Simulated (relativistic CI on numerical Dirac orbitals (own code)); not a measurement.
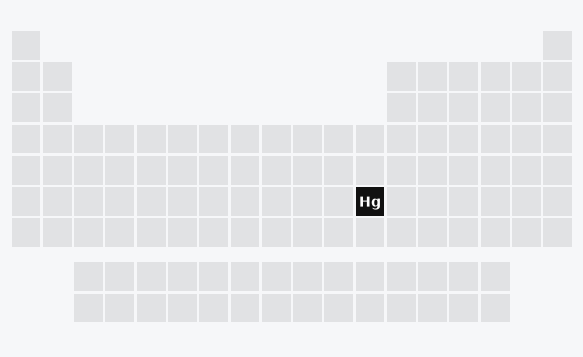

Fig. 1: The place of mercury in the periodic table.

# Run report: Hg²⁺, relativistic CI calculation

Hg²⁺. Level asked for: Dirac-Coulomb-Breit CI, KLI orbitals optimised for each configuration, model QED (radiative potential, 1s self-energy scaled to tabulated hydrogen-like ionisation energies), numerical settings as typed (relativistic CI on numerical Dirac orbitals, in-house).

Input file:
```
atom Hg  Z=80  charge=2  electrons=78
nucleus A=202  rms_radius_fm=5.4648
hamiltonian dirac-coulomb  breit=on  qed=on  c_scale=1
orbitals kli  potential=per-configuration
slater_scale 1
correlation none
mixing on
grid step=0.0125 r_max=86.5
scf mixing=0.4 start=green max_iterations=70 tolerance=2e-08 node_fill=0.05
configurations
  [Kr] 4d10 4f14 5s2 5d11
  [Xe] 4f14 5d9 6s
  [Xe] 4f14 5d9 6p
  [Xe] 4f14 5d8 6s2
  [Xe] 4f14 5d9 5f
end
```

Launched within a batch (the task file carries these settings):
```bash
python <driver script> task.json out
```

The program writes its results to a structured record and prints no log; tables and figures of this report are taken from that record.

Outcome:

- outcome: refused by the program
- hardware: 1 CPU thread, shared host

Diagnosis:

One thing in this input was made wrong on purpose: configuration. The program refused the input; the driver noted: configuration [Kr] 4d10 4f14 5s2 5d11: a shell holds more than 4l+2 electrons.
